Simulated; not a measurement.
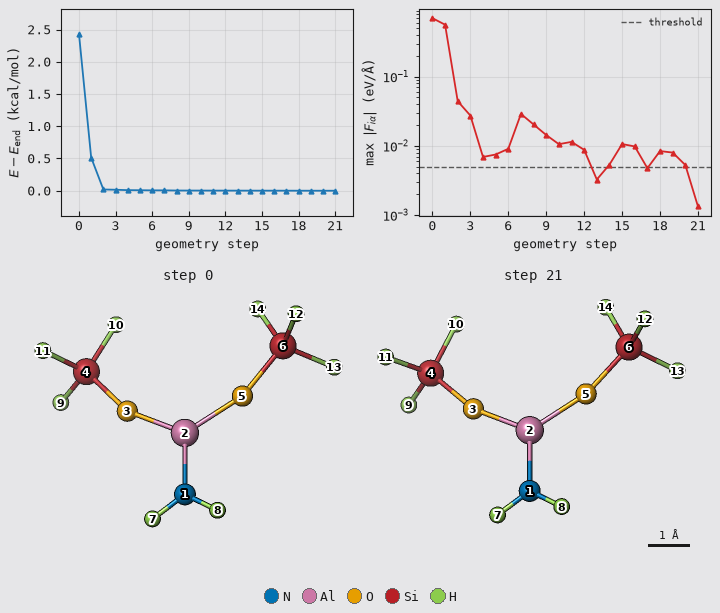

First and last geometry of a relaxation of AlSi$_{2}$NH$_{8}$O$_{2}$, with the history of the run. A ball-and-stick model, seen at a tilt.

The start comes from PBE-D4/def2-SVP.

These are results of an electronic-structure code, RKS PBE0-D4/def2-TZVP, not measurements.

The input:
```yaml
crystal:
  periodic: [false, false, false]
  atoms:
    - {symbol: N, position_ang: [-1.015202, -1.312250, -2.268515]}
    - {symbol: Al, position_ang: [-0.383545, -0.488388, -0.839831]}
    - {symbol: O, position_ang: [-0.159428, -1.365777, 0.609197]}
    - {symbol: Si, position_ang: [0.254938, -1.671321, 2.186795]}
    - {symbol: O, position_ang: [-0.005168, 1.175560, -0.928943]}
    - {symbol: Si, position_ang: [0.522070, 2.671545, -0.441201]}
    - {symbol: H, position_ang: [-1.267314, -2.300649, -2.305487]}
    - {symbol: H, position_ang: [-1.179064, -0.863190, -3.170441]}
    - {symbol: H, position_ang: [-0.908654, -2.290682, 2.914856]}
    - {symbol: H, position_ang: [0.645206, -0.402887, 2.903522]}
    - {symbol: H, position_ang: [1.418633, -2.626006, 2.242382]}
    - {symbol: H, position_ang: [1.834494, 3.002459, -1.102389]}
    - {symbol: H, position_ang: [-0.486152, 3.722121, -0.824839]}
    - {symbol: H, position_ang: [0.716386, 2.720266, 1.053694]}
basis:
  gaussian: {orbitals: def2-TZVP}
hamiltonian: {xc: pbe0, dispersion: d4}
relax: {f_tol: 0.005, max_steps: 150}
```

Launched with:
```bash
dft run in.yaml --threads 4 --pin off --events-out ev --progress --plain --max-ram 11315MiB
```

**What do the curves and the structures tell?**

It converged. After 21 geometry steps the energy has fallen by 2.43 kcal/mol. Largest force component: 0.7 eV/Å at the start, 0.0013 eV/Å at the end. The forces were under the threshold at step 13 (counted from 0), but the run went on from there. The atom that moves furthest after the best rigid fit is H11 (0.17 Å). Largest moves by element: H 0.17 Å, N 0.09 Å, Al 0.07 Å, O 0.07 Å, Si 0.04 Å. Among the contacts that change: O3–Si4 1.659 → 1.622 Å, Al2–O3 1.709 → 1.679 Å, Si4–H10 1.508 → 1.489 Å, N1–H7 1.021 → 1.006 Å. Bond angles that change, for instance: Al2–O5–Si6 158.9° → 162.8°.

| step | E − E(0), kcal/mol | largest force component, eV/Å |
| --- | --- | --- |
| 0 | 0.00 | 0.6991 |
| 1 | -1.92 | 0.5625 |
| 2 | -2.41 | 0.0441 |
| 3 | -2.42 | 0.0274 |
| 4 | -2.42 | 0.0069 |
| 5 | -2.43 | 0.0075 |
| 6 | -2.43 | 0.0091 |
| 7 | -2.43 | 0.0289 |
| 8 | -2.43 | 0.0203 |
| 9 | -2.43 | 0.0143 |
| 10 | -2.43 | 0.0106 |
| 11 | -2.43 | 0.0114 |
| 12 | -2.43 | 0.0087 |
| 13 | -2.43 | 0.0033 |
| 14 | -2.43 | 0.0053 |
| 15 | -2.43 | 0.0106 |
| 16 | -2.43 | 0.0098 |
| 17 | -2.43 | 0.0047 |
| 18 | -2.43 | 0.0084 |
| 19 | -2.43 | 0.0080 |
| 20 | -2.43 | 0.0053 |
| 21 | -2.43 | 0.0013 |

Time and hardware: a run of the PBE0-D4/def2-TZVP relaxation behind this (14 atoms in its input) took 2.3 min of wall time on 4 threads of Intel Xeon Platinum 8375C. The host was shared with other jobs. The program was a development build.
